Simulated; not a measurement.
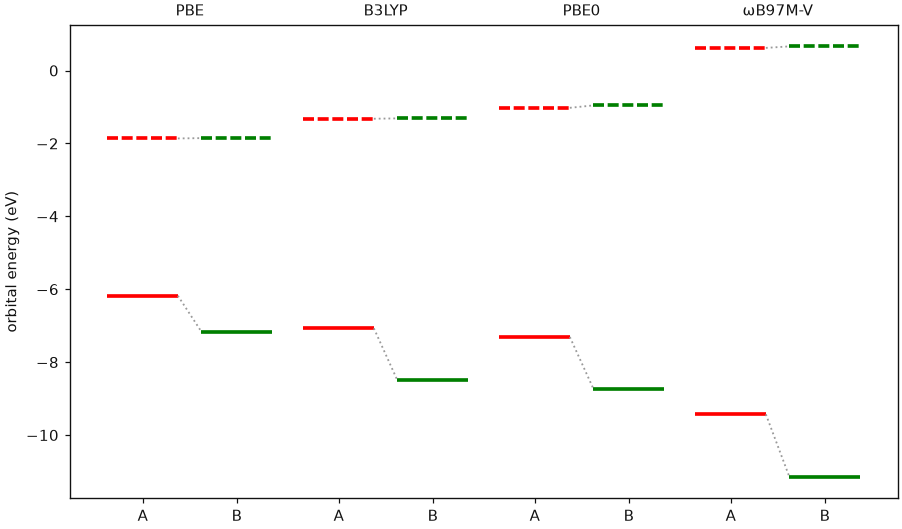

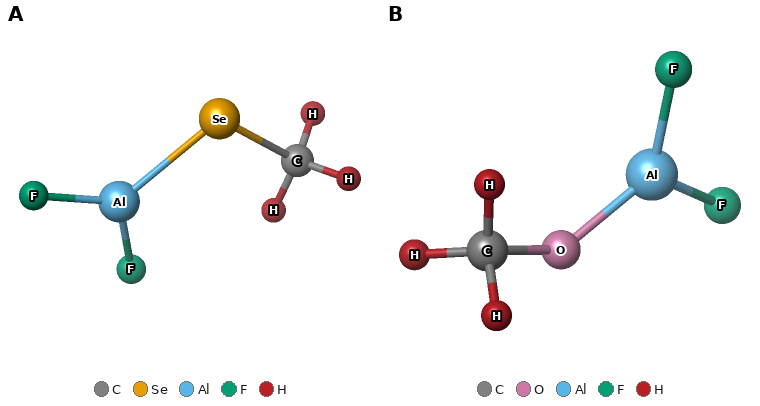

One change: A, CH₃AlF₂Se (SMILES C[Se][Al]([F])[F]), becomes B, CH₃AlF₂O (SMILES C[O][Al]([F])[F]). CH₃Se (bound through Se) on Al is replaced by CH₃O (bound through O). HOMO (solid) and LUMO (dashed) computed in def2-TZVPP at PBE0-D4/def2-TZVP geometries, both minima by their frequencies, gas phase. Empty levels above zero depend strongly on the basis.

**What does the change do to HOMO and LUMO?**

PBE: the HOMO falls by 0.99 eV, the LUMO hardly moves, and the separation goes from 4.32 to 5.31 eV. B3LYP: the HOMO falls by 1.43 eV, the LUMO hardly moves, and the separation goes from 5.75 to 7.19 eV. PBE0: the HOMO falls by 1.42 eV, the LUMO rises by 0.07 eV, and the separation goes from 6.29 to 7.77 eV. ωB97M-V: the HOMO falls by 1.72 eV, the LUMO rises by 0.04 eV, and the separation goes from 10.05 to 11.81 eV.

**Do the functionals agree on the effect?**

They agree on the direction for both levels; the HOMO shift lies between −1.72 and −0.99 eV and the LUMO shift between 0.01 and 0.07 eV, while the separations themselves differ by up to 6.5 eV between functionals.

Known limits of this run: one conformer of each flexible molecule.
